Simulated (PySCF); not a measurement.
# RhBr4−: ligand-field states

Aim: compute the ligand-field states of RhBr4−.

Programs: PySCF 2.14.0, with routines of our own; each step states its level. All values are computed. Atoms count from 0.

### 1 The system as given

5 atoms, charge -1, states of the metal's open shell are computed; geometry from: model geometry, bond lengths from ionic radii.

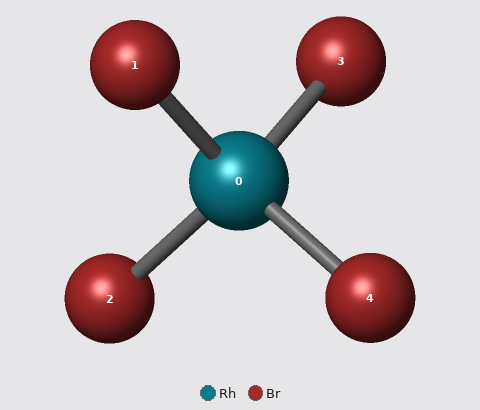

The starting geometry (rhodium blue, bromine red); sticks join atoms by distance alone.

### 2 Ligand-field states: state-averaged CASSCF in water

The job: settings as JSON, then the geometry in Å.

```
{"job": {"kind": "lf", "basis": {"metal": "x2c-TZVPall", "ligand": "x2c-SVPall"}, "nevpt": true, "solvent": "water"}, "charge": -1, "metal": "Rh", "open_shell": "d6"}
Rh     0.000000     0.000000     0.000000
Br     1.388527     1.388527     1.388528
Br    -1.388527    -1.388527     1.388528
Br    -1.388527     1.388527    -1.388528
Br     1.388527    -1.388527    -1.388528
```

Method: state-averaged CASSCF of the metal d shell, SC-NEVPT2 on the averaged canonical orbitals, state-interaction spin-orbit coupling.

Launch:

```sh
> OMP_NUM_THREADS=1 python lf_run.py task.json out
```

The driver reads the jobs from task.json and runs them one after another.

Log:

```text
basis functions 191, electrons 186, active (6e, 5o)
stage 1: DIIS on the effective Fock matrix, level shift 0.30
cycle   1  E = -15195.4267655732  dE = -1.520e+04  max|g| = 1.421e+00
cycle   2  E = -15196.1619430635  dE = -7.352e-01  max|g| = 1.000e+00
cycle   3  E = -15197.1067782170  dE = -9.448e-01  max|g| = 6.155e-01
cycle   4  E = -15196.9297708579  dE =  1.770e-01  max|g| = 4.411e-01
cycle   5  E = -15196.7440769426  dE =  1.857e-01  max|g| = 5.660e-01
cycle   6  E = -15196.4226615956  dE =  3.214e-01  max|g| = 7.774e-01
cycle   7  E = -15196.3146583604  dE =  1.080e-01  max|g| = 8.263e-01
cycle   8  E = -15196.8027326210  dE = -4.881e-01  max|g| = 5.194e-01
cycle   9  E = -15197.1254205860  dE = -3.227e-01  max|g| = 2.963e-01
cycle  10  E = -15197.3406817139  dE = -2.153e-01  max|g| = 1.388e-01
cycle  11  E = -15197.3818617064  dE = -4.118e-02  max|g| = 4.437e-02
cycle  12  E = -15197.3849589260  dE = -3.097e-03  max|g| = 4.679e-02
cycle  13  E = -15197.3861344117  dE = -1.175e-03  max|g| = 6.388e-02
cycle  14  E = -15197.3883287233  dE = -2.194e-03  max|g| = 3.625e-02
cycle  15  E = -15197.3872782510  dE =  1.050e-03  max|g| = 6.299e-02
stage 2: quasi-Newton rotations from the point of smallest gradient
cycle  17  E = -15197.3889021759  dE = -5.735e-04  max|g| = 4.930e-02
cycle  18  E = -15197.3923698750  dE = -3.468e-03  max|g| = 7.092e-03
cycle  19  E = -15197.3924179703  dE = -4.810e-05  max|g| = 1.775e-03
cycle  20  E = -15197.3924238864  dE = -5.916e-06  max|g| = 4.360e-04
cycle  21  E = -15197.3924243590  dE = -4.726e-07  max|g| = 1.726e-04
cycle  22  E = -15197.3924244029  dE = -4.387e-08  max|g| = 3.369e-05
cycle  23  E = -15197.3924244048  dE = -1.928e-09  max|g| = 9.381e-06
converged average energy = -15197.3924244048

 mult deg   label        CASSCF/cm-1   NEVPT2/cm-1
   3   3   3T1                 0.0           0.0
   5   2   5E              -5641.1         645.3
   1   2   1E               5440.4        5243.8
   1   3   1T2              6322.1        5748.3
   3   3   3T1              5856.2        9936.4
   3   3   3T2              6465.1       10672.4
   1   1   1A1             10183.6       10945.6
   5   3   5T2              1810.7       11119.3
   3   2   3E               6632.2       11337.1
   3   1   3A1              9368.5       12439.6
   3   1   3A2              9081.0       12906.8
   1   3   1T2             11595.9       15458.5
   3   2   3E              11418.1       15514.0
   1   1   1A2             12898.5       16618.1
   1   3   1T1             13209.4       17020.1
   3   3   3T1             12693.0       17931.9
   1   2   1E              16419.3       18524.2
   3   3   3T2             14015.2       19875.2
   3   3   3T2             17123.9       21209.5
   3   2   3E              16626.6       21443.6
   3   3   3T1             16128.5       22984.1
   1   1   1A1             25024.9       24439.7
   1   3   1T1             22360.5       24535.2
   1   3   1T2             23432.4       25084.4
   3   3   3T2             19531.6       26206.5
   1   3   1T2             20365.5       27104.2
   1   2   1E              21150.0       27434.9
   3   3   3T1             21708.5       27441.3
   1   1   1A1             21847.3       27835.1
   1   1   1A2             27024.4       30726.6
   3   1   3A2             30898.1       31079.2
   1   3   1T2             28462.0       32044.3
   3   3   3T1             30125.6       32870.5
   1   3   1T1             28817.7       33604.2
   1   2   1E              35383.3       36235.5
   3   3   3T1             35585.2       37705.7
   3   3   3T2             36014.5       38979.8
   1   3   1T1             35837.7       38990.2
   1   3   1T2             43219.5       43846.1
   1   2   1E              48540.2       44706.7
   1   3   1T2             48345.6       45499.0
   1   1   1A1             42703.2       47104.9
   1   1   1A1             63870.5       55673.1

spin-orbit levels / cm-1
      0.00  x1  3T1 0.61 5E 0.38
    164.53  x3  3T1 0.63 5E 0.36
    267.53  x2  3T1 0.68 5E 0.31
    478.83  x3  3T1 0.75 5E 0.23
   1651.44  x1  5E 1.00
   1955.39  x3  5E 0.76 3T1 0.23
   2170.71  x2  5E 0.68 3T1 0.31
   2325.26  x3  5E 0.63 3T1 0.36
   2423.98  x1  5E 0.61 3T1 0.37
   5901.87  x1  1E 0.93 3T2 0.05
   5901.89  x1  1E 0.93 3T2 0.05
   6359.75  x2  1T2 0.91 3T1 0.04
   6359.76  x1  1T2 0.91 3T1 0.04
  10451.36  x3  3T1 0.82 5T2 0.12
  10480.02  x2  3T1 0.80 5T2 0.16
  10596.53  x1  3T1 0.60 5T2 0.25 1A1 0.14
  10670.11  x1  3T1 0.53 5T2 0.33 3T2 0.12
  10670.12  x2  3T1 0.53 5T2 0.33 3T2 0.12
  10879.92  x2  3T2 0.45 5T2 0.34 3T1 0.21
  10879.93  x1  3T2 0.45 5T2 0.34 3T1 0.21
  10896.23  x3  5T2 0.50 3T2 0.40 3A2 0.05
  11012.77  x2  3T2 0.52 5T2 0.29 3T1 0.14
  11578.64  x1  3T2 0.99
  11978.93  x1  1A1 0.77 5T2 0.17
  12160.14  x3  3E 0.55 5T2 0.40
  12234.33  x3  3E 0.89 5T2 0.07
  12349.23  x3  3T2 0.45 5T2 0.37 3A2 0.09
  12626.49  x3  5T2 0.41 3E 0.34 3T2 0.09
  12637.53  x2  5T2 0.64 3T1 0.13 3T2 0.11
  12637.54  x1  5T2 0.64 3T1 0.13 3T2 0.11
```

Run time: 41 s. Hardware: 1 thread of Arm Neoverse V2, shared host; peak memory 0.6 GiB.

Warnings kept with the result: strongly covalent, metal-shell active space is small for this complex.

In short:

```csv
quantity,value
spin-orbit constant ζ,798 cm⁻¹
```

Powder susceptibility:

```csv
T (K),χT (cm³ K/mol),μ(eff)
2,0.039,0.56
5,0.097,0.88
10,0.193,1.24
20,0.386,1.76
30,0.579,2.15
50,0.949,2.75
75,1.312,3.24
100,1.540,3.51
150,1.743,3.73
200,1.809,3.80
250,1.833,3.83
300,1.841,3.84
```

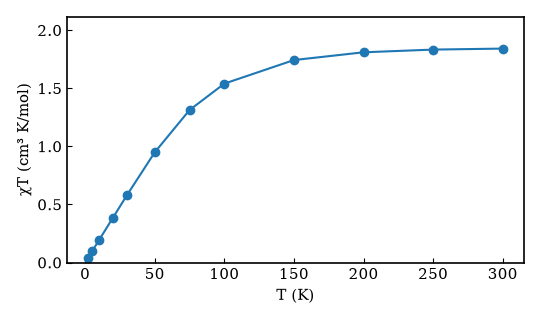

χT against temperature.

### 3 Ligand-field states: state-averaged CASSCF (bond length × 0.92) in water

The job: settings as JSON, then the geometry in Å.

```
{"job": {"kind": "lf", "basis": {"metal": "x2c-TZVPall", "ligand": "x2c-SVPall"}, "nevpt": true, "solvent": "water", "reuse": true}, "charge": -1, "metal": "Rh", "open_shell": "d6"}
Rh     0.000000     0.000000     0.000000
Br     1.277445     1.277445     1.277446
Br    -1.277445    -1.277445     1.277446
Br    -1.277445     1.277445    -1.277446
Br     1.277445    -1.277445    -1.277446
```

With the program's defaults for keys left out, this is: state-averaged CASSCF of the metal d shell, SC-NEVPT2 on the averaged canonical orbitals, state-interaction spin-orbit coupling.

Log:

```text
basis functions 191, electrons 186, active (6e, 5o)
start from the orbitals of the previous structure
stage 1: DIIS on the effective Fock matrix, level shift 0.30
cycle   1  E = -15192.2676866550  dE = -1.519e+04  max|g| = 7.634e+00
cycle   2  E = -15196.2271405002  dE = -3.959e+00  max|g| = 6.775e-01
cycle   3  E = -15196.4894244316  dE = -2.623e-01  max|g| = 7.926e-01
cycle   4  E = -15197.1982269073  dE = -7.088e-01  max|g| = 2.059e-01
cycle   5  E = -15197.2849554162  dE = -8.673e-02  max|g| = 3.929e-02
cycle   6  E = -15197.2901616130  dE = -5.206e-03  max|g| = 3.212e-02
cycle   7  E = -15197.2919919642  dE = -1.830e-03  max|g| = 1.846e-02
cycle   8  E = -15197.2926787325  dE = -6.868e-04  max|g| = 7.129e-03
cycle   9  E = -15197.2927335020  dE = -5.477e-05  max|g| = 4.727e-03
cycle  10  E = -15197.2927878676  dE = -5.437e-05  max|g| = 2.768e-03
cycle  11  E = -15197.2928019904  dE = -1.412e-05  max|g| = 1.495e-03
cycle  12  E = -15197.2928062200  dE = -4.230e-06  max|g| = 7.881e-04
cycle  13  E = -15197.2928076762  dE = -1.456e-06  max|g| = 4.692e-04
cycle  14  E = -15197.2928082181  dE = -5.419e-07  max|g| = 2.625e-04
cycle  15  E = -15197.2928083726  dE = -1.546e-07  max|g| = 1.870e-04
cycle  16  E = -15197.2928084458  dE = -7.320e-08  max|g| = 1.294e-04
cycle  17  E = -15197.2928084743  dE = -2.848e-08  max|g| = 1.092e-04
cycle  18  E = -15197.2928084894  dE = -1.512e-08  max|g| = 9.064e-05
cycle  19  E = -15197.2928084980  dE = -8.551e-09  max|g| = 6.948e-05
cycle  20  E = -15197.2928085022  dE = -4.204e-09  max|g| = 5.607e-05
cycle  21  E = -15197.2928085049  dE = -2.738e-09  max|g| = 4.398e-05
cycle  22  E = -15197.2928085063  dE = -1.350e-09  max|g| = 3.960e-05
cycle  23  E = -15197.2928085074  dE = -1.080e-09  max|g| = 3.400e-05
cycle  24  E = -15197.2928085082  dE = -8.476e-10  max|g| = 2.807e-05
cycle  25  E = -15197.2928085086  dE = -3.474e-10  max|g| = 2.564e-05
cycle  26  E = -15197.2928085089  dE = -3.256e-10  max|g| = 2.254e-05
cycle  27  E = -15197.2928085092  dE = -2.947e-10  max|g| = 1.921e-05
cycle  28  E = -15197.2928085094  dE = -1.837e-10  max|g| = 1.691e-05
cycle  29  E = -15197.2928085095  dE = -1.492e-10  max|g| = 1.455e-05
cycle  30  E = -15197.2928085096  dE = -1.110e-10  max|g| = 1.247e-05
cycle  31  E = -15197.2928085097  dE = -8.731e-11  max|g| = 1.087e-05
cycle  32  E = -15197.2928085098  dE = -6.003e-11  max|g| = 9.214e-06
converged average energy = -15197.2928085098

 mult deg   label        CASSCF/cm-1   NEVPT2/cm-1
   3   3   3T1                 0.0           0.0
   1   2   1E               4490.2        4042.2
   5   2   5E              -1048.1        4167.4
   1   3   1T2              5850.5        5006.2
   1   1   1A1             10153.2        9743.0
   3   3   3T1              8803.9       11894.2
   3   3   3T2              9525.1       12531.0
   3   2   3E               9826.8       13219.3
   3   1   3A1             12278.0       14158.9
   3   1   3A2             12548.5       14895.6
   1   3   1T2             13922.9       16528.9
   5   3   5T2              9683.5       16534.7
   3   2   3E              14825.5       16879.4
   1   1   1A2             15410.5       17688.5
   1   3   1T1             15822.9       18083.0
   3   3   3T1             16668.6       19218.1
   3   3   3T2             17612.2       19233.4
   1   2   1E              18689.5       19554.0
   1   1   1A1             25786.8       24077.5
   1   3   1T1             23948.8       24096.4
   1   3   1T2             25355.5       25241.9
   3   2   3E              21883.7       25247.2
   3   3   3T2             22022.6       26204.3
   3   3   3T1             21897.7       26495.2
   3   3   3T2             25461.2       29539.6
   3   3   3T1             27616.5       29547.0
   1   3   1T2             26032.9       29944.4
   1   2   1E              26324.6       30382.2
   1   1   1A1             27008.7       30695.6
   1   1   1A2             31045.9       32930.7
   3   1   3A2             34798.5       33235.5
   1   3   1T2             33470.3       34754.0
   1   3   1T1             33953.9       35039.6
   3   3   3T1             35018.5       36546.7
   1   2   1E              38348.6       37506.3
   3   3   3T1             40714.2       41327.1
   3   3   3T2             42767.7       43421.1
   1   3   1T2             46829.8       43465.6
   1   3   1T1             42184.3       44245.7
   1   2   1E              49583.6       44479.7
   1   1   1A1             50367.0       49414.1
   1   3   1T2             52473.3       49687.3
   1   1   1A1             66085.3       58639.9

spin-orbit levels / cm-1
      0.00  x1  3T1 0.94 5E 0.05
    131.62  x1  3T1 0.95 5E 0.04
    131.63  x2  3T1 0.95 5E 0.04
    313.89  x1  3T1 0.96 5E 0.03
    313.90  x1  3T1 0.96 5E 0.03
    368.87  x1  3T1 0.98
    368.88  x2  3T1 0.98
   4309.31  x1  1E 0.98
   4309.34  x1  1E 0.98
   4633.03  x1  5E 1.00
   4675.63  x3  5E 0.98
   4718.05  x2  5E 0.96 3T1 0.03
   4752.05  x3  5E 0.95 3T1 0.04
   4784.25  x1  5E 0.94 3T1 0.05
   5255.42  x2  1T2 0.97
   5255.44  x1  1T2 0.97
  10023.25  x1  1A1 0.95 3T1 0.03
  12197.02  x3  3T1 0.95
  12220.88  x2  3T1 0.98
  12333.82  x3  3T1 0.96
  12468.60  x1  3T1 0.91 5T2 0.04 1A1 0.03
  12721.92  x3  3T2 0.92 5T2 0.05
  12794.12  x2  3T2 0.91 5T2 0.05
  12956.02  x3  3T2 0.92 5T2 0.03
  13097.13  x1  3T2 1.00
  13666.35  x3  3E 0.97
  13678.38  x3  3E 0.96
  14559.26  x3  3A1 0.98
  15088.56  x3  3A2 0.86 5T2 0.11
  16434.70  x3  5T2 0.54 3E 0.40
```

Run time: 43 s. Hardware: 1 thread of Arm Neoverse V2, shared host; peak memory 0.6 GiB.

Warnings kept with the result: strongly covalent, metal-shell active space is small for this complex.

In short:

```csv
quantity,value
spin-orbit constant ζ,648 cm⁻¹
```

Powder susceptibility:

```csv
T (K),χT (cm³ K/mol),μ(eff)
2,0.029,0.49
20,0.295,1.54
100,1.034,2.88
300,1.200,3.10
```

### 4 Ligand-field states: state-averaged CASSCF (bond length × 0.96) in water

The job: settings as JSON, then the geometry in Å.

```
{"job": {"kind": "lf", "basis": {"metal": "x2c-TZVPall", "ligand": "x2c-SVPall"}, "nevpt": true, "solvent": "water", "reuse": true}, "charge": -1, "metal": "Rh", "open_shell": "d6"}
Rh     0.000000     0.000000     0.000000
Br     1.332986     1.332986     1.332987
Br    -1.332986    -1.332986     1.332987
Br    -1.332986     1.332986    -1.332987
Br     1.332986    -1.332986    -1.332987
```

Method: state-averaged CASSCF of the metal d shell, SC-NEVPT2 on the averaged canonical orbitals, state-interaction spin-orbit coupling.

Log:

```text
basis functions 191, electrons 186, active (6e, 5o)
start from the orbitals of the previous structure
stage 1: DIIS on the effective Fock matrix, level shift 0.30
cycle   1  E = -15195.6762897249  dE = -1.520e+04  max|g| = 4.603e+00
cycle   2  E = -15197.3085661483  dE = -1.632e+00  max|g| = 3.510e-01
cycle   3  E = -15197.3526771090  dE = -4.411e-02  max|g| = 6.961e-02
cycle   4  E = -15197.3568329457  dE = -4.156e-03  max|g| = 2.354e-02
cycle   5  E = -15197.3577225803  dE = -8.896e-04  max|g| = 1.563e-02
cycle   6  E = -15197.3580179522  dE = -2.954e-04  max|g| = 9.894e-03
cycle   7  E = -15197.3581154067  dE = -9.745e-05  max|g| = 6.139e-03
cycle   8  E = -15197.3581420980  dE = -2.669e-05  max|g| = 3.610e-03
cycle   9  E = -15197.3581516848  dE = -9.587e-06  max|g| = 1.982e-03
cycle  10  E = -15197.3581542942  dE = -2.609e-06  max|g| = 1.036e-03
cycle  11  E = -15197.3581549378  dE = -6.437e-07  max|g| = 5.414e-04
cycle  12  E = -15197.3581550911  dE = -1.533e-07  max|g| = 2.737e-04
cycle  13  E = -15197.3581551311  dE = -3.991e-08  max|g| = 1.377e-04
cycle  14  E = -15197.3581551422  dE = -1.119e-08  max|g| = 6.843e-05
cycle  15  E = -15197.3581551460  dE = -3.709e-09  max|g| = 3.348e-05
cycle  16  E = -15197.3581551471  dE = -1.148e-09  max|g| = 1.617e-05
cycle  17  E = -15197.3581551475  dE = -3.965e-10  max|g| = 1.181e-05
cycle  18  E = -15197.3581551477  dE = -2.092e-10  max|g| = 9.071e-06
converged average energy = -15197.3581551477

 mult deg   label        CASSCF/cm-1   NEVPT2/cm-1
   3   3   3T1                 0.0           0.0
   5   2   5E              -3562.6        2225.0
   1   2   1E               5037.5        4694.7
   1   3   1T2              6118.3        5421.8
   1   1   1A1             10259.3       10445.7
   3   3   3T1              7194.7       10820.1
   3   3   3T2              7856.9       11499.3
   3   2   3E               8084.5       12179.6
   3   1   3A1             10690.1       13208.6
   5   3   5T2              5371.7       13550.9
   3   1   3A2             10658.7       13808.8
   1   3   1T2             12653.5       15937.4
   3   2   3E              12992.8       16095.6
   1   1   1A2             14050.7       17098.1
   1   3   1T1             14399.8       17493.1
   3   3   3T1             14638.9       18593.4
   1   2   1E              17433.7       18981.9
   3   3   3T2             15986.7       19539.7
   3   2   3E              18943.9       23184.6
   3   3   3T2             19061.8       23483.8
   1   3   1T1             23167.8       24298.9
   1   1   1A1             25419.8       24487.6
   3   3   3T1             18703.9       24550.9
   1   3   1T2             24388.9       25073.2
   3   3   3T2             22196.8       27709.7
   3   3   3T1             24479.9       28304.7
   1   3   1T2             22912.5       28469.2
   1   2   1E              23471.1       28764.8
   1   1   1A1             24092.6       28802.5
   1   1   1A2             28825.5       31705.3
   3   1   3A2             32649.3       32055.2
   1   3   1T2             30670.7       33272.5
   1   3   1T1             31248.9       34239.6
   3   3   3T1             32270.3       34747.2
   1   2   1E              36694.2       36790.7
   3   3   3T1             37663.7       39065.9
   3   3   3T2             38949.5       40980.4
   1   3   1T1             38438.6       41381.5
   1   3   1T2             45073.1       43837.3
   1   2   1E              49001.0       44602.0
   1   3   1T2             49830.2       47199.6
   1   1   1A1             46366.2       48686.1
   1   1   1A1             64471.0       56543.8

spin-orbit levels / cm-1
      0.00  x1  3T1 0.84 5E 0.15
    133.39  x3  3T1 0.86 5E 0.13
    234.06  x1  3T1 0.89 5E 0.10
    234.07  x1  3T1 0.89 5E 0.10
    339.73  x3  3T1 0.93 5E 0.05
   2825.15  x1  5E 1.00
   2933.95  x3  5E 0.94 3T1 0.05
   3035.52  x2  5E 0.90 3T1 0.10
   3113.09  x3  5E 0.86 3T1 0.13
   3178.37  x1  5E 0.84 3T1 0.15
   5028.32  x1  1E 0.96 3T2 0.03
   5028.34  x1  1E 0.96 3T2 0.03
   5726.84  x2  1T2 0.95
   5726.86  x1  1T2 0.95
  10635.51  x1  1A1 0.72 3T1 0.25
  11119.71  x3  3T1 0.91 5T2 0.04
  11156.03  x2  3T1 0.96
  11374.12  x3  3T1 0.90 5T2 0.09
  11677.91  x3  3T2 0.83 5T2 0.15
  11764.34  x1  3T1 0.62 1A1 0.25 5T2 0.10
  11771.06  x2  3T2 0.80 5T2 0.15
  11861.16  x3  3T2 0.80 5T2 0.14
  12088.41  x1  3T2 1.00
  12725.40  x3  3E 0.97
  12756.54  x3  3E 0.95
  13579.46  x3  3A2 0.44 5T2 0.41 3T2 0.14
  13705.93  x3  3A1 0.97
  14167.23  x3  5T2 0.86 3E 0.07 3T1 0.04
  14258.18  x3  5T2 0.85 3E 0.06 3T1 0.04
```

Wall time 30 s (1 thread of Arm Neoverse V2, shared host); peak memory 0.6 GiB.

Warnings kept with the result: strongly covalent, metal-shell active space is small for this complex.

Key values:

```csv
quantity,value
spin-orbit constant ζ,732 cm⁻¹
```

Powder susceptibility:

```csv
T (K),χT (cm³ K/mol),μ(eff)
2,0.036,0.54
20,0.365,1.71
100,1.277,3.20
300,1.397,3.34
```

[end of part 1 of 2]
